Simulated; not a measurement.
## A GaN/AlN heterostructure: alignment and tunnelling

Aim: the band alignment of GaN/AlN and what a thin layer of the second crystal passes. The lead is GaN zinc blende(001) and the layer set into it AlN zinc blende(001), on a common net of side 3.217 Å (+0.0 % and +3.4 % against typed lattice constants near PBE's). Layer spacings come from each crystal relaxed along the normal on that net, and the joins take bond lengths estimated from both crystals. The first steps treat the bulk crystals alone. A measured valence offset exists (0.60 eV, GaN higher) and is compared at the end.

Method: PBE DFT, plane waves, PAW files, in the first sound run; inputs show where later runs differ.

### Step 1. Set-up

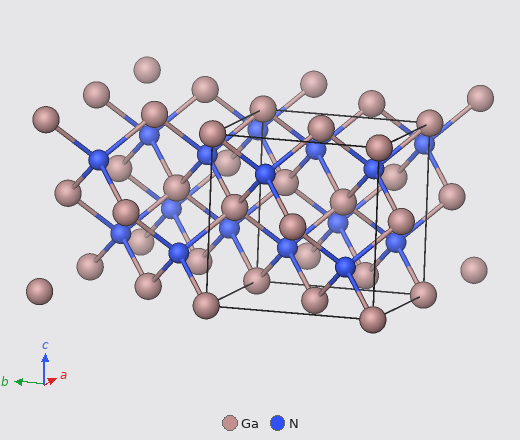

Start, viewed from a free direction; gallium pink, nitrogen blue. 2×2×1 cells are drawn. This picture shows the conventional cell, with its axes. Bonds to atoms that aren't drawn are left out. Some periodic images of atoms are drawn too.

### Step 2. Relaxing along the normal, strain -0.0001, crystal GaN zinc blende(001)

The crystal is held to the common net and relaxed along the normal.

Input file input.yaml:

```yaml
crystal:
  lattice:
    - [3.217, 0.0, 0.0]
    - [0.0, 3.217, 0.0]
    - [0.0, 0.0, 4.5503324789]
  atoms:
    - { symbol: Ga, position: [0.0, 0.0, 0.0] }
    - { symbol: "N", position: [0.5, 0.0, 0.25] }
    - { symbol: Ga, position: [0.5, 0.5, 0.5] }
    - { symbol: "N", position: [0.0, 0.5, 0.75] }
kpoints:
  mp_grid: { grid: [8, 8, 6] }
scf:
  occupations: { method: fixed }
  max_iter: 120
hamiltonian:
  xc: pbe
output: {}
relax:
  f_tol: 0.01
  max_steps: 40
  cell: { fix: [a, b, angles] }
```

Started as:

```bash
$ dft run input.yaml --threads 4 --pin off --max-ram 16384MiB --backend cpu --events-out ev --progress --plain --runs-dir out
```

Numbers of over 12 decimals in the logs are rounded to 6 here.

Output:

```text
Engine: dft, aarch64-unknown-linux-gnu
Pseudopotentials: kind: paw
Pseudopotential: Ga, paw, valence charge 13, recommended cutoff 420 eV (normal), Ga.paw
Pseudopotential: N, paw, valence charge 5, recommended cutoff 420 eV (normal), N.paw
Functional definition: PBE
  parameter kappa = 0.804
  parameter beta = 0.066725
  exchange = pbe_x(kappa = kappa, mu = beta*pi^2/3)
  correlation = pbe_c(beta = beta)
Crystal: 4 atoms, lattice volume = 47.092 Å³
Basis set: ecut = 420 eV, 919 PW (Γ), exchange–correlation on 48×48×64 points (8 copies of the dense FFT grid, shifted against one another)
Bands: 22, of which v1, the nominal top of the filled ones, is band 18 counted from 1 (17 counted from 0)
Symmetry: 16 space group operations
Space group: I-4m2 (ITA 119), of the structure as read, at distance tolerance 3.6e-5 Å
k-points: 60 of 384 (time reversal used)
Non-local potential: Ga, projectors of the file, l = 0: 2, l = 1: 2, l = 2: 3, l = 3: 1
Non-local potential: N, projectors of the file, l = 0: 2, l = 1: 2, l = 2: 1
PAW form: soft (Blöchl's): semilocal exchange-correlation on the pseudo side does not see the compensation charge
PAW one-centre angular grid: Ga, 590 points (default); XC on 64 Gauss nodes
PAW one-centre angular grid: N, 110 points (default); XC on 64 Gauss nodes
Initial density: superposition of atomic densities (neutral atoms: chi_scale 0, normalization atom), corrected by the library's trained network
Initial wavefunctions: pseudopotential atomic-orbital guess
Functional: x = pbe(κ = 0.804, μ = 0.219515), c = pbe(β = 0.066725)
SCF iter   1: F=—  HF=-8335.814860 eV  |F-HF|=—  |Δ(HF+E_count)|=         —  Δρ=6.69e-4  dr2=1.02e-4  ethr=1.77e-3  ⟨swp⟩=4.3  Hψ=4574  notcnv=0  defer=82
preconditioner: auto → none  [insulator: Δε(μ)=1.531 eV  Ē_g=16.315 eV  n_scr=14 (ndim 8)  ℏωp=32.5 eV  f_vac=0.002  ε∞_Penn≈5.0]
SCF iter   2: F=—  HF=-8335.815492 eV  |F-HF|=—  |Δ(HF+E_count)|=   6.32e-4  Δρ=3.67e-4  dr2=2.40e-5  ethr=2.82e-7  ⟨swp⟩=2.9  Hψ=3164  notcnv=0  defer=119
SCF iter   3: F=—  HF=-8335.815602 eV  |F-HF|=—  |Δ(HF+E_count)|=   1.10e-4  Δρ=1.74e-4  dr2=5.35e-6  ethr=6.67e-8  ⟨swp⟩=2.0  Hψ=2295  notcnv=0  defer=48
SCF iter   4: F=—  HF=-8335.815631 eV  |F-HF|=—  |Δ(HF+E_count)|=   2.85e-5  Δρ=5.74e-5  dr2=8.91e-7  ethr=1.49e-8  ⟨swp⟩=2.0  Hψ=2400  notcnv=0  defer=89
iter 5 did not close the SCF: its close was put off for the readings that it lacked (scf_convergence_deferred on its scf_iter line)
SCF iter   5: F=-8335.815632 eV  HF=-8335.815632 eV  |F-HF|=1.51e-8  |Δ(HF+E_count)|=   1.29e-6  Δρ=8.34e-6  dr2=1.60e-8  ethr=2.47e-9  ⟨swp⟩=2.5  Hψ=2328  notcnv=0  defer=99
SCF iter   6: F=-8335.815632 eV  HF=-8335.815632 eV  |F-HF|=1.20e-8  |Δ(HF+E_count)|=   4.80e-8  Δρ=7.03e-6  dr2=1.17e-8  ethr=4.44e-11  ⟨swp⟩=2.0  Hψ=4994  notcnv=0
SCF 1 converged in 6 iterations: F = -8335.815632 eV  dr2 = 1.17e-8
  greatest PAW one-centre occupation: 0.995 electrons in one spin orbital (limit 2), on the Ga atom at site 2 (counted from 0), in its partial waves of l = 2
relax step   1: F+E_penalty+E_count = -8335.81563224 eV  Δ(F+E_penalty+E_count) = +0.000e0 eV  max|allowed force component| = 4.857e-17 eV/Å  Δτ_max = 0.0000 Å  P = -0.147 GPa  Ω = 47.092 Å³  fix = [a, b, alpha, beta, gamma]  reactions: a -0.137, b -0.137 GPa  (6 SCF iters, dr2 threshold 1.00e-7 eV, accepted)
Crystal: 4 atoms, lattice volume = 47.071 Å³
Initial density: handed on by an earlier stage of this run
Initial wavefunctions: those handed on with the density
iter 1 solved again at ethr=1.09e-8 eV; its pass at ethr=3.10e-3 eV (dr2=3.94e-6 eV) is discarded
SCF iter   1: F=—  HF=-8335.815668 eV  |F-HF|=—  |Δ(HF+E_count)|=         —  Δρ=9.14e-5  dr2=4.14e-6  ethr=1.09e-8  ⟨swp⟩=2.1  Hψ=5908  notcnv=0
automatic band count: iteration 1 solves 21 bands in place of 22: the levels show a gap, and the empty bands left out lie too high to hold charge; the band table lists the bands solved (type scf.n_extra_bands for more)
preconditioner: auto → none  [insulator: Δε(μ)=1.538 eV  Ē_g=15.813 eV  n_scr=14 (ndim 8)  ℏωp=32.5 eV  f_vac=0.002  ε∞_Penn≈5.2]
SCF iter   2: F=—  HF=-8335.815710 eV  |F-HF|=—  |Δ(HF+E_count)|=   4.20e-5  Δρ=4.78e-5  dr2=8.53e-7  ethr=1.09e-8  ⟨swp⟩=2.0  Hψ=2337  notcnv=0
SCF iter   3: F=-8335.815710 eV  HF=-8335.815710 eV  |F-HF|=9.16e-9  |Δ(HF+E_count)|=   2.01e-7  Δρ=1.33e-5  dr2=5.54e-8  ethr=1.98e-10  ⟨swp⟩=3.0  Hψ=5287  notcnv=0
SCF 2 converged in 3 iterations: F = -8335.815710 eV  dr2 = 5.54e-8
relax step   2: F+E_penalty+E_count = -8335.81570980 eV  Δ(F+E_penalty+E_count) = -7.756e-5 eV  max|allowed force component| = 6.592e-17 eV/Å  Δτ_max = 0.0000 Å  P = -0.070 GPa  Ω = 47.071 Å³  energy of the carried Pulay correction = +6.320e-5 eV  fix = [a, b, alpha, beta, gamma]  reactions: a -0.078, b -0.078 GPa  (3 SCF iters, dr2 threshold 7.14e-8 eV, accepted)
Crystal: 4 atoms, lattice volume = 47.061 Å³
iter 1 solved again at ethr=3.21e-9 eV; its pass at ethr=3.10e-3 eV (dr2=1.15e-6 eV) is discarded
SCF iter   1: F=—  HF=-8335.815699 eV  |F-HF|=—  |Δ(HF+E_count)|=         —  Δρ=4.93e-5  dr2=1.21e-6  ethr=3.21e-9  ⟨swp⟩=2.1  Hψ=5888  notcnv=0
automatic band count: iteration 1 solves 21 bands in place of 22: the levels show a gap, and the empty bands left out lie too high to hold charge; the band table lists the bands solved (type scf.n_extra_bands for more)
preconditioner: auto → none  [insulator: Δε(μ)=1.538 eV  Ē_g=15.815 eV  n_scr=14 (ndim 8)  ℏωp=32.5 eV  f_vac=0.002  ε∞_Penn≈5.2]
SCF iter   2: F=—  HF=-8335.815742 eV  |F-HF|=—  |Δ(HF+E_count)|=   4.28e-5  Δρ=2.82e-5  dr2=2.63e-7  ethr=3.21e-9  ⟨swp⟩=2.0  Hψ=2337  notcnv=0
SCF iter   3: F=—  HF=-8335.815742 eV  |F-HF|=—  |Δ(HF+E_count)|=   4.15e-8  Δρ=1.04e-5  dr2=3.33e-8  ethr=7.31e-10  ⟨swp⟩=2.0  Hψ=1636  notcnv=0
SCF iter   4: F=-8335.815742 eV  HF=-8335.815742 eV  |F-HF|=2.15e-9  |Δ(HF+E_count)|=   1.23e-8  Δρ=2.83e-6  dr2=2.38e-9  ethr=2.10e-11  ⟨swp⟩=4.0  Hψ=4734  notcnv=0
SCF 3 converged in 4 iterations: F = -8335.815742 eV  dr2 = 2.38e-9
relax step   3: F+E_penalty+E_count = -8335.81574204 eV  Δ(F+E_penalty+E_count) = -3.225e-5 eV  max|allowed force component| = 5.204e-17 eV/Å  Δτ_max = 0.0000 Å  P = -0.033 GPa  Ω = 47.061 Å³  energy of the carried Pulay correction = +9.372e-5 eV  fix = [a, b, alpha, beta, gamma]  reactions: a -0.050, b -0.050 GPa  (4 SCF iters, dr2 threshold 7.57e-9 eV, accepted)
Initial wavefunctions: pseudopotential atomic-orbital guess (no wavefunctions were taken with the density)
iter 1 solved again at ethr=2.17e-8 eV; its pass at ethr=3.10e-3 eV (dr2=7.83e-6 eV) is discarded
SCF iter   1: F=—  HF=-8335.815610 eV  |F-HF|=—  |Δ(HF+E_count)|=         —  Δρ=5.06e-6  dr2=3.36e-9  ethr=2.17e-8  ⟨swp⟩=3.1  Hψ=8558  notcnv=0  defer=117
preconditioner: auto → none  [insulator: Δε(μ)=1.538 eV  Ē_g=16.324 eV  n_scr=14 (ndim 8)  ℏωp=32.5 eV  f_vac=0.002  ε∞_Penn≈5.0]
SCF iter   2: F=—  HF=-8335.815654 eV  |F-HF|=—  |Δ(HF+E_count)|=   4.38e-5  Δρ=3.12e-6  dr2=2.14e-9  ethr=9.33e-12  ⟨swp⟩=2.0  Hψ=2405  notcnv=0  defer=44
SCF iter   3: F=—  HF=-8335.815654 eV  |F-HF|=—  |Δ(HF+E_count)|=   1.00e-9  Δρ=1.66e-6  dr2=3.27e-10  ethr=5.94e-12  ⟨swp⟩=2.0  Hψ=2179  notcnv=0  defer=44
SCF iter   4: F=—  HF=-8335.815654 eV  |F-HF|=—  |Δ(HF+E_count)|=  5.55e-10  Δρ=6.14e-7  dr2=5.26e-11  ethr=1.00e-12  ⟨swp⟩=2.0  Hψ=1719  notcnv=0  defer=44
SCF iter   5: F=-8335.815654 eV  HF=-8335.815654 eV  |F-HF|=3.64e-12  |Δ(HF+E_count)|=  1.11e-10  Δρ=1.54e-7  dr2=3.21e-12  ethr=1.00e-12  ⟨swp⟩=4.0  Hψ=4779  notcnv=0
SCF 4 converged in 5 iterations: F = -8335.815654 eV  dr2 = 3.21e-12
relax step   4: F+E_penalty+E_count = -8335.81565410 eV  Δ(F+E_penalty+E_count) = +8.795e-5 eV  max|allowed force component| = 9.714e-17 eV/Å  Δτ_max = 0.0000 Å  P = -0.036 GPa  Ω = 47.061 Å³  fix = [a, b, alpha, beta, gamma]  reactions: a -0.052, b -0.052 GPa  stress off target by 4.72e-3 GPa on what of the cell is left free  SCF on the basis re-selected at this cell (its energy is not comparable with the rows above)  (5 SCF iters)
basis re-selected at this cell: Δ(F+E_penalty+E_count) = +8.795e-5 eV, ΔP = -0.003 GPa vs the last step (what re-selecting the basis moved, of the pressure what is left beyond the Pulay correction that the steps carried, after the strain that the cell walked since its last selection, with what the two solves' SCF thresholds leave and, on support functions, any second-order correction that the steps lacked; it is no m [...]
SCF converged after 5 iterations
Free energy (F): -8335.815654 eV
Harris-Foulkes:  -8335.815654 eV  (|F-HF|=3.64e-12)
Internal energy: -8335.815654 eV  (E = F + TS)
E sigma→0 (E₀):  -8335.815654 eV
Fermi energy:    9.236534 eV
--- Per-component energies (eV) ---
  E_band       = -24.630395
  E_kinetic    = 491.984817
  E_local      = -3943.239384  (includes V_loc(G=0)·N_el)
  E_nonlocal   = 948.463560
  E_hartree    = 1810.109796
  E_xc         = -256.805031
  E_vxc        = -267.214187  (∫ρ·V_xc dr)
  E_paw        = -4240.642216  (= ΣΔE_a)
  E_vpaw       = -874.844842  (= ΣTr[D̂ρ^β])
  E_aug_tail   = 0.000062  (compensation charges beyond the density's cutoff)
  E_ewald      = -3145.687257
  E_smearing   = -0.000000  (= −TS)
  E_closure    = 0.000000  (closes the sum)
  Σ components = -8335.815654   (vs F -8335.815654, Δ=0.00e0)
--- Forces (eV/Å), atoms counted from 1 ---
  atom   1  Ga     0.00000000     0.00000000     0.00000000
  atom   2  N     -0.00000000    -0.00000000     0.00000000
  atom   3  Ga     0.00000000     0.00000000     0.00000000
  atom   4  N     -0.00000000    -0.00000000    -0.00000000
  max |Σ_I F_I| component: 6.94e-17 eV/Å
--- Stress (GPa, compression-positive) ---
       -0.051634       0.000000      -0.000000
        0.000000      -0.051634       0.000000
       -0.000000      -0.000000      -0.004722
  P = ⅓ Tr σ = -0.0360 GPa (-0.360 kbar)
--- Relaxed structure (3 steps of the walk, 3 accepted, 1 SCFs on fresh bases) ---
  F+E_penalty+E_count = -8335.81565410 eV   max|allowed force component| = 9.714e-17 eV/Å   (the final SCF, on the basis selected at the relaxed cell)
  cell:  # Å, volume = 47.0613 Å³
    - [3.217, 0.0, 0]
    - [0.0, 3.217, 0]
    - [0, 0, 4.547389]
  atoms:
    - { symbol: Ga, position: [0, 0, 0] }
    - { symbol: N, position: [0.5, 0, 0.25] }
    - { symbol: Ga, position: [0.5, 0.5, 0.5] }
    - { symbol: N, position: [0, 0.5, 0.75] }
```

Run time: 5.2 s. Hardware: 4 threads of Arm Neoverse V1, shared host; peak memory 0.39 GiB; 18 s of CPU time.

Little changed from the start: no atom moved by 0.005 Å and no cell edge by 0.1 %.

Numbers from this step:

| Property | Result |
| --- | --- |
| free energy | -8335.8157 eV |
| Fermi energy | 9.237 eV |
| pressure | -0.03600 GPa |

### Step 3. The bulk crystal and its band edges, strain -0.0001, crystal GaN zinc blende(001)

The band edges of this cell are searched, off the mesh as well.

input.yaml: that of step 2 with these lines changed.

```diff
@@ -4,3 +4,3 @@
     - [0.0, 3.217, 0.0]
-    - [0.0, 0.0, 4.5503324789]
+    - [0.0, 0.0, 4.5473890525]
   atoms:
@@ -12,2 +12,3 @@
   mp_grid: { grid: [8, 8, 6] }
+  band_path: { path: [VBM, CBM], npoints: 24 }
 scf:
@@ -17,6 +18,7 @@
   xc: pbe
-output: {}
-relax:
-  f_tol: 0.01
-  max_steps: 40
-  cell: { fix: [a, b, angles] }
+output:
+  eigenvalues: true
+checkpoint:
+  write: GaN.run
+  compress: false
+  write_wavefunctions: false
```

Output:

```text
[...]
Crystal: 4 atoms, lattice volume = 47.061 Å³
Basis set: ecut = 420 eV, 919 PW (Γ)
Bands: 22, of which v1, the nominal top of the filled ones, is band 18 counted from 1 (17 counted from 0)
Symmetry: 16 space group operations
[...]
k-points: 60 of 384 (time reversal used)
[...]
SCF iter   1: F=—  HF=-8335.814914 eV  |F-HF|=—  |Δ(HF+E_count)|=         —  Δρ=6.67e-4  dr2=1.00e-4  ethr=1.77e-3  ⟨swp⟩=4.3  Hψ=4597  notcnv=0  defer=80
[...]
SCF iter   6: F=-8335.815649 eV  HF=-8335.815649 eV  |F-HF|=1.08e-8  |Δ(HF+E_count)|=   4.82e-8  Δρ=6.92e-6  dr2=1.11e-8  ethr=4.51e-11  ⟨swp⟩=3.2  Hψ=5354  notcnv=0
SCF 1 converged in 6 iterations: F = -8335.815649 eV  dr2 = 1.11e-8
[...]
NSCF: frozen V_eff on 40 k-points
[...]
SCF converged after 6 iterations
Free energy (F): -8335.815649 eV
[...]
Internal energy: -8335.815649 eV  (E = F + TS)
E sigma→0 (E₀):  -8335.815649 eV
Fermi energy:    9.236481 eV
[...]
--- Band table (eV; the first three rows and the last of 60) ---
  k-point 0: bands = [... 14 lower, 6.6265, 9.2344, 9.2344, 9.2365, 10.7745, 12.5796, 15.7301, 19.3714]
  k-point 1: bands = [... 14 lower, 6.7737, 8.3677, 9.0186, 9.0186, 11.6720, 12.8300, 15.8156, 18.7642]
  k-point 2: bands = [... 14 lower, 7.1900, 7.1900, 8.4711, 8.4711, 12.9335, 13.4344, 16.0105, 17.5309]
  k-point 59: bands = [... 14 lower, 5.6630, 5.6630, 5.7322, 5.7322, 15.4012, 15.4012, 17.3429, 17.3429]
```

The job ended after 3.7 s (4 threads; peak memory 0.37 GiB; 14 s of CPU time).

In the SCF lines HF is the Harris–Foulkes energy and dr2 the Hartree energy of the density residual, in eV; the loop may stop once dr2 is under the threshold and the program's other checks hold. Hψ counts applications of the Hamiltonian.

This step gave:

| Item | Value |
| --- | --- |
| free energy | -8335.8156 eV |
| Fermi energy | 9.236 eV |
| gap on the k-mesh | 1.538 eV |
| gap on path | 1.538 eV, by band count; negative where bands overlap |
| edge places on path | 0, 0 1/A along the path |

Levels at VBM (eV): -6.01, -2.61, -2.61, 0.00, 0.00, 0.00, 1.54, 3.34, 6.49.

The searched edges give 1.54 eV, as on the mesh.

(Continued in part 2 of 5.)

[Logs are printed without paths, hosts, clocks, repeated set-up lines and the standing remarks that a program may print on its own settings, such as how far it seeks lower states.]

[Hosts, paths, dates, database ids (printed as entryN), source tags and the programs' standing remarks are cut or masked in the printed files.]
